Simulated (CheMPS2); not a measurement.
**A workflow on BaS (SMILES [S][Ba])**

Wanted: a series of 12 runs (DMRG/ANO-RCC-MB) of BaS. The setting varied is the bond dimension. 

Program for the calculation: CheMPS2 1.8.12.

2 further runs of the same task are left out: 2 set aside as unsound or not needed.

### Step 1. The system as given

BaS: 2 atoms, total charge 0, spin state singlet. SMILES: `[S][Ba]`. The bond length is the measured one.

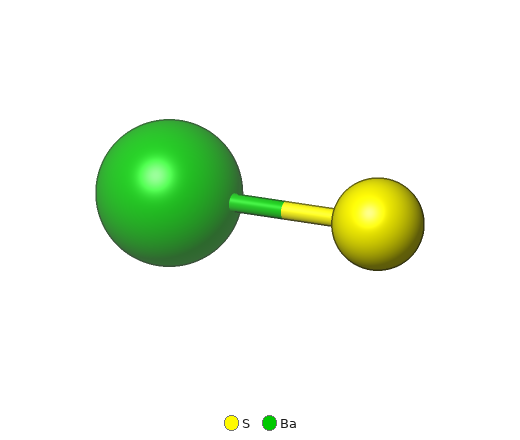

The structure, seen from a chosen angle (sulfur yellow, barium green).

### Step 2. A single-point energy at DMRG/ANO-RCC-MB (ground state) (run 2)

File integrals.py:

```python
from pyscf import ao2mo, gto, mcscf, scf
from pyscf.tools import fcidump

geom = """
S      0.00000000     0.00000000     0.00000000
Ba     0.00000000     0.00000000     4.73829928
"""
mol = gto.M(
    atom=geom,
    basis="ano-rcc-mb",
    unit="bohr",
    charge=0,
    verbose=3,
    max_memory=2000,
)
print("nao = %d" % (mol.nao))
mf = scf.RHF(mol)
mf.conv_tol = 1e-10
mf.max_cycle = 200
mf.kernel()
if not mf.converged:
    mf = mf.newton().run(mf.mo_coeff, mf.mo_occ)
print(f"SCF energy = {mf.e_tot:.10f}")
cas = mcscf.CASCI(mf, 12, 16)
h1, ecore = cas.get_h1eff()
fcidump.from_integrals("FCIDUMP", h1, cas.get_h2eff(), 12, 16, nuc=ecore, ms=0)
```

File dmrg.input:

```
FCIDUMP = FCIDUMP
GROUP = 0
MULTIPLICITY = 1
NELECTRONS = 16
IRREP = 0
EXCITATION = 0
SWEEP_STATES = 5, 10, 10
SWEEP_ENERGY_CONV = 1e-05, 1e-05, 1e-07
SWEEP_MAX_SWEEPS = 3, 4, 6
SWEEP_NOISE_PREFAC = 0.05, 0.005, 0.0
SWEEP_DVDSON_RTOL = 3e-05, 3e-05, 3e-06
NOCC = 0
NACT = 12
NVIR = 0
MOLCAS_FIEDLER = TRUE
PRINT_CORR = TRUE
TMP_FOLDER = .
```

Run with:

```console
$ python integrals.py && chemps2 --file=dmrg.input
```

The program printed:

```text
$ python integrals.py
nao = 40
converged SCF energy = -7936.89117806745
SCF energy = -7936.8911780674

$ chemps2 --file=dmrg.input

Running chemps2 version 1.8.12 () with the following options:

   FCIDUMP            = FCIDUMP
   GROUP              = c1
   MULTIPLICITY       = 1
   NELECTRONS         = 16
   IRREP              = A
   EXCITATION         = 0
   SWEEP_STATES       = [ 5 ; 10 ; 10 ]
   SWEEP_ENERGY_CONV  = [ 1e-05 ; 1e-05 ; 1e-07 ]
   SWEEP_MAX_SWEEPS   = [ 3 ; 4 ; 6 ]
   SWEEP_NOISE_PREFAC = [ 0.05 ; 0.005 ; 0 ]
   SWEEP_DVDSON_RTOL  = [ 3e-05 ; 3e-05 ; 3e-06 ]
   NOCC               = [ 0 ]
   NACT               = [ 12 ]
   NVIR               = [ 0 ]
   MOLCAS_2RDM        =
   MOLCAS_3RDM        =
   MOLCAS_F4RDM       =
   MOLCAS_FOCK        =
   MOLCAS_FIEDLER     = TRUE
   MOLCAS_MPS         = FALSE
   MOLCAS_STATE_AVG   = FALSE
   PRINT_CORR         = TRUE
   TMP_FOLDER         = .

[... 57 lines left out ...]
***     Minimum energy           = -7936.92224409942
[... 14 lines left out ...]
***     Minimum energy           = -7936.93958692328
[... 14 lines left out ...]
***     Minimum energy           = -7936.94754859892
[... 15 lines left out ...]
***     Maximum discarded weight = 0.000142514275949424
[... 14 lines left out ...]
***     Maximum discarded weight = 0.000392839293635238
[... 14 lines left out ...]
***     Maximum discarded weight = 0.000386597226703078
[... 20 lines left out ...]
***     Minimum energy           = -7936.95325946163
[... 15 lines left out ...]
***     Maximum discarded weight during the last sweep     = 0.000386578026628113
[... 89 lines left out ...]
   Columns 9 to 12

    0.000092    0.000011    0.000011    0.000031
   -0.000000   -0.000000   -0.000000    0.000000
   -0.000000   -0.000000   -0.000000    0.000000
[... 8 lines of this table left out ...]
    0.001279    0.003527    0.003931   -0.000112

--------------------------------------------------------
Two-orbital mutual information = 0.5 * ( s1(i) + s1(j) - s2(i,j) ) * ( 1 - delta(i,j) )
Hamiltonian index order is used!

   Columns 1 to 8

    0           0.000021    0.000021    0.000385    0.000129    0.000007    0.000007    0.000151
    0.000021    0           0.000028    0.000082    0.000027    0.000000    0.000000    0.000045
    0.000021    0.000028    0           0.000082    0.000027    0.000000    0.000000    0.000045
[... 8 lines of this table left out ...]
    0.000260    0.000150    0.000150    0.004090    0.009072    0.005173    0.004329    0.018382

   Columns 9 to 12

    0.000328    0.000006    0.000006    0.000260
    0.000066    0.000000    0.000000    0.000150
    0.000067    0.000000    0.000000    0.000150
[... 8 lines of this table left out ...]
    0.011707    0.004047    0.004677    0

--------------------------------------------------------
```

Run time: 9.6 s. Hardware: 1 thread of Arm Neoverse V1, shared host; peak memory 0.12 GiB.

### Step 3. The energy at DMRG/ANO-RCC-MB (ground state) (run 3)

File prepare.py:

```python
from pyscf import ao2mo, gto, mcscf, scf
from pyscf.tools import fcidump

mol = gto.M(atom="""
S      0.00000000     0.00000000     0.00000000
Ba     0.00000000     0.00000000     4.73829928
""", basis="ano-rcc-mb", unit="bohr", spin=0, verbose=3, max_memory=2000)
print("nao                            = %d" % (mol.nao))
mf = scf.RHF(mol)
mf.conv_tol = 1e-10
mf.max_cycle = 200
mf.kernel()
if not mf.converged:
    mf = mf.newton().run(mf.mo_coeff, mf.mo_occ)
print(f"E(SCF)                         = {mf.e_tot:.10f}")
# FCIDUMP for the DMRG program
cas = mcscf.CASCI(mf, 12, 16)
h1, ecore = cas.get_h1eff()
fcidump.from_integrals("FCIDUMP", h1, cas.get_h2eff(), 12, 16, nuc=ecore, ms=0)
```

File chemps2.input:

```
FCIDUMP = FCIDUMP
GROUP = 0
MULTIPLICITY = 1
NELECTRONS = 16
IRREP = 0
EXCITATION = 0
SWEEP_STATES = 10, 20, 20
SWEEP_ENERGY_CONV = 1e-05, 1e-05, 1e-07
SWEEP_MAX_SWEEPS = 3, 4, 6
SWEEP_NOISE_PREFAC = 0.05, 0.005, 0.0
SWEEP_DVDSON_RTOL = 3e-05, 3e-05, 3e-06
NOCC = 0
NACT = 12
NVIR = 0
MOLCAS_FIEDLER = TRUE
PRINT_CORR = TRUE
TMP_FOLDER = .
```

Run with:

```console
$ python prepare.py && chemps2 --file=chemps2.input
```

The program printed:

```text
$ python prepare.py
nao                            = 40
converged SCF energy = -7936.89117806745
E(SCF)                         = -7936.8911780674

$ chemps2 --file=chemps2.input

Running chemps2 version 1.8.12 () with the following options:

   FCIDUMP            = FCIDUMP
   GROUP              = c1
   MULTIPLICITY       = 1
   NELECTRONS         = 16
   IRREP              = A
   EXCITATION         = 0
   SWEEP_STATES       = [ 10 ; 20 ; 20 ]
   SWEEP_ENERGY_CONV  = [ 1e-05 ; 1e-05 ; 1e-07 ]
   SWEEP_MAX_SWEEPS   = [ 3 ; 4 ; 6 ]
   SWEEP_NOISE_PREFAC = [ 0.05 ; 0.005 ; 0 ]
   SWEEP_DVDSON_RTOL  = [ 3e-05 ; 3e-05 ; 3e-06 ]
   NOCC               = [ 0 ]
   NACT               = [ 12 ]
   NVIR               = [ 0 ]
   MOLCAS_2RDM        =
   MOLCAS_3RDM        =
   MOLCAS_F4RDM       =
   MOLCAS_FOCK        =
   MOLCAS_FIEDLER     = TRUE
   MOLCAS_MPS         = FALSE
   MOLCAS_STATE_AVG   = FALSE
   PRINT_CORR         = TRUE
   TMP_FOLDER         = .

[... 57 lines left out ...]
***     Minimum energy           = -7936.95289571572
[... 8 lines left out ...]
***     Maximum discarded weight = 0.000395698221435922
[... 13 lines left out ...]
***     Minimum energy           = -7936.95332188837
[... 7 lines left out ...]
***     Maximum discarded weight = 0.000382709105215876
[... 14 lines left out ...]
***     Maximum discarded weight = 5.04966877444191e-06
[... 13 lines left out ...]
***     Minimum energy           = -7936.95377672196
[... 7 lines left out ...]
***     Maximum discarded weight = 8.00332595558703e-06
[... 14 lines left out ...]
***     Maximum discarded weight = 8.00273956327869e-06
[... 14 lines left out ...]
***     Maximum discarded weight during the last sweep     = 8.00285374261898e-06
[... 89 lines left out ...]
   Columns 9 to 12

    0.000112    0.000017    0.000017    0.000120
    0.000000   -0.000000   -0.000000    0.000000
   -0.000000   -0.000000   -0.000000    0.000000
[... 8 lines of this table left out ...]
    0.001281    0.004199    0.004199   -0.000127

--------------------------------------------------------
Two-orbital mutual information = 0.5 * ( s1(i) + s1(j) - s2(i,j) ) * ( 1 - delta(i,j) )
Hamiltonian index order is used!

   Columns 1 to 8

    0           0.000021    0.000021    0.000383    0.000117    0.000013    0.000013    0.000157
    0.000021    0           0.000030    0.000084    0.000033    0.000002    0.000002    0.000054
    0.000021    0.000030    0           0.000084    0.000033    0.000002    0.000002    0.000054
[... 8 lines of this table left out ...]
    0.000473    0.000151    0.000151    0.004388    0.008961    0.005278    0.005277    0.018374

   Columns 9 to 12

    0.000320    0.000014    0.000014    0.000473
    0.000066    0.000005    0.000005    0.000151
    0.000066    0.000005    0.000005    0.000151
[... 8 lines of this table left out ...]
    0.012096    0.004932    0.004932    0

--------------------------------------------------------
```

Wall time 11 s (1 thread of Arm Neoverse V1, shared host); peak memory 0.12 GiB.

Runs 4 to 13 aren't shown in full; the table further down has their settings and results.

### Step 4. The triplet: a single-point energy at DMRG/ANO-RCC-MB (ground state) (run 14)

File prepare.py:

```python
from pyscf import ao2mo, gto, mcscf, scf
from pyscf.tools import fcidump

mol = gto.M(atom="""
S      0.000000     0.000000     0.000000
Ba     0.000000     0.000000     2.507400
""", basis="ano-rcc-mb", spin=2, verbose=3, max_memory=2000)
print("basis functions = %d" % (mol.nao))
mf = scf.ROHF(mol)
mf.conv_tol = 1e-10
mf.max_cycle = 200
mf.kernel()
if not mf.converged:
    mf = mf.newton().run(mf.mo_coeff, mf.mo_occ)
print("SCF energy = %.10f" % (mf.e_tot))
cas = mcscf.CASCI(mf, 12, 16)
h1, ecore = cas.get_h1eff()
fcidump.from_integrals("FCIDUMP", h1, cas.get_h2eff(), 12, 16, nuc=ecore, ms=2)
```

File chemps2.input:

```
FCIDUMP = FCIDUMP
GROUP = 0
MULTIPLICITY = 3
NELECTRONS = 16
IRREP = 0
EXCITATION = 0
SWEEP_STATES = 50, 100, 100
SWEEP_ENERGY_CONV = 1e-05, 1e-05, 1e-07
SWEEP_MAX_SWEEPS = 3, 4, 6
SWEEP_NOISE_PREFAC = 0.05, 0.005, 0.0
SWEEP_DVDSON_RTOL = 1e-04, 1e-04, 1e-05
NOCC = 0
NACT = 12
NVIR = 0
MOLCAS_FIEDLER = TRUE
PRINT_CORR = TRUE
TMP_FOLDER = .
```

Run with:

```console
$ python prepare.py && chemps2 --file=chemps2.input
```

The program printed:

```text
$ python prepare.py
basis functions = 40
converged SCF energy = -7936.92972622617
SCF energy = -7936.9297262262

$ chemps2 --file=chemps2.input

Running chemps2 version 1.8.12 () with the following options:

   FCIDUMP            = FCIDUMP
   GROUP              = c1
   MULTIPLICITY       = 3
   NELECTRONS         = 16
   IRREP              = A
   EXCITATION         = 0
   SWEEP_STATES       = [ 50 ; 100 ; 100 ]
   SWEEP_ENERGY_CONV  = [ 1e-05 ; 1e-05 ; 1e-07 ]
   SWEEP_MAX_SWEEPS   = [ 3 ; 4 ; 6 ]
   SWEEP_NOISE_PREFAC = [ 0.05 ; 0.005 ; 0 ]
   SWEEP_DVDSON_RTOL  = [ 0.0001 ; 0.0001 ; 1e-05 ]
   NOCC               = [ 0 ]
   NACT               = [ 12 ]
   NVIR               = [ 0 ]
   MOLCAS_2RDM        =
   MOLCAS_3RDM        =
   MOLCAS_F4RDM       =
   MOLCAS_FOCK        =
   MOLCAS_FIEDLER     = TRUE
   MOLCAS_MPS         = FALSE
   MOLCAS_STATE_AVG   = FALSE
   PRINT_CORR         = TRUE
   TMP_FOLDER         = .

[... 57 lines left out ...]
***     Minimum energy           = -7936.93687743546
[... 8 lines left out ...]
***     Maximum discarded weight = 9.27806110204624e-06
[... 13 lines left out ...]
***     Minimum energy           = -7936.93813283175
[... 7 lines left out ...]
***     Maximum discarded weight = 1.21704771886842e-05
[... 14 lines left out ...]
***     Maximum discarded weight = 2.30180268346949e-07
[... 13 lines left out ...]
***     Minimum energy           = -7936.93821881883
[... 7 lines left out ...]
***     Maximum discarded weight = 1.83422252332991e-06
[... 14 lines left out ...]
***     Maximum discarded weight = 1.84600260957101e-06
[... 14 lines left out ...]
***     Maximum discarded weight during the last sweep     = 1.73205270057687e-06
[... 89 lines left out ...]
   Columns 9 to 12

   -0.000083    0.000066    0.000066    0.000151
   -0.000045    0.000044    0.000225    0.000065
   -0.000045    0.000225    0.000044    0.000065
[... 8 lines of this table left out ...]
   -0.000912    0.000846    0.000844   -0.000011

--------------------------------------------------------
Two-orbital mutual information = 0.5 * ( s1(i) + s1(j) - s2(i,j) ) * ( 1 - delta(i,j) )
Hamiltonian index order is used!

   Columns 1 to 8

    0           0.000047    0.000047    0.000282    0.000374    0.000174    0.000174    0.000941
    0.000047    0           0.000045    0.000380    0.000195    0.000009    0.000033    0.000056
    0.000047    0.000045    0           0.000380    0.000195    0.000027    0.000010    0.000056
[... 8 lines of this table left out ...]
    0.001023    0.000554    0.000554    0.004880    0.006915    0.002122    0.002119    0.004176

   Columns 9 to 12

    0.000211    0.000199    0.000198    0.001023
    0.000221    0.000093    0.000739    0.000554
    0.000221    0.000739    0.000092    0.000554
[... 8 lines of this table left out ...]
    0.006578    0.001923    0.001919    0

--------------------------------------------------------
```

It took 16 s on 1 thread of Arm Neoverse V1, shared host; peak memory 0.12 GiB.

### Step 5. The series

```csv
run,bond dimension,bond dims,partner,energy (Eh),wall time
2,10,"(5, 10)",base,-7936.953259,9.6 s
3,20,"(10, 20)",base,-7936.953777,11 s
4,35,"(17, 35)",base,-7936.954528,19 s
5,50,"(25, 50)",base,-7936.954587,16 s
6,75,"(37, 75)",base,-7936.954600,16 s
7,100,"(50, 100)",base,-7936.954616,19 s
9,10,"(5, 10)",triplet,-7936.933361,7.7 s
10,20,"(10, 20)",triplet,-7936.936708,12 s
11,35,"(17, 35)",triplet,not converged,13 s
12,50,"(25, 50)",triplet,-7936.938092,13 s
13,75,"(37, 75)",triplet,-7936.938204,17 s
14,100,"(50, 100)",triplet,-7936.938219,16 s
```

Convergence of the total energy of singlet BaS with the bond dimension, against the last point:

```csv
bond dimension,from the last (mEh),wall time
10,+1.356,9.6 s
20,+0.839,11 s
35,+0.087,19 s
50,+0.029,16 s
75,+0.016,16 s
100,+0.000,19 s
```

### Step 6. Summary of results

| quantity | value |
| --- | --- |
| triplet, run 14: total energy | -7936.93822 Eh |
| vertical energy of the triplet above the singlet (run 2, bond dimension 10) | 0.541 eV |
| vertical energy of the triplet above the singlet (run 3, bond dimension 20) | 0.464 eV |
| vertical energy of the triplet above the singlet (run 5, bond dimension 50) | 0.449 eV |
| vertical energy of the triplet above the singlet (run 6, bond dimension 75) | 0.446 eV |
| vertical energy of the triplet above the singlet (run 7, bond dimension 100) | 0.446 eV |

For the total energy of singlet BaS to stay within 1 mEh of the last point, 20 is the first point of the series from which all later ones do (11 s against 19 s). For the total energy of singlet BaS to stay within 0.1 mEh of the last point, 35 is the first point of the series from which all later ones do (19 s against 19 s). In runs 2, 3, 4, 5, 6, 7, 9, 10 and more the basis is minimal, so the values are rough. In runs 2, 3, 4, 5, 6, 7, 9, 10 and more relativity is left out where basis or elements ask for it. All runs together took 2.8 min, the longest 19 s. 1 of the 12 runs did not end normally.
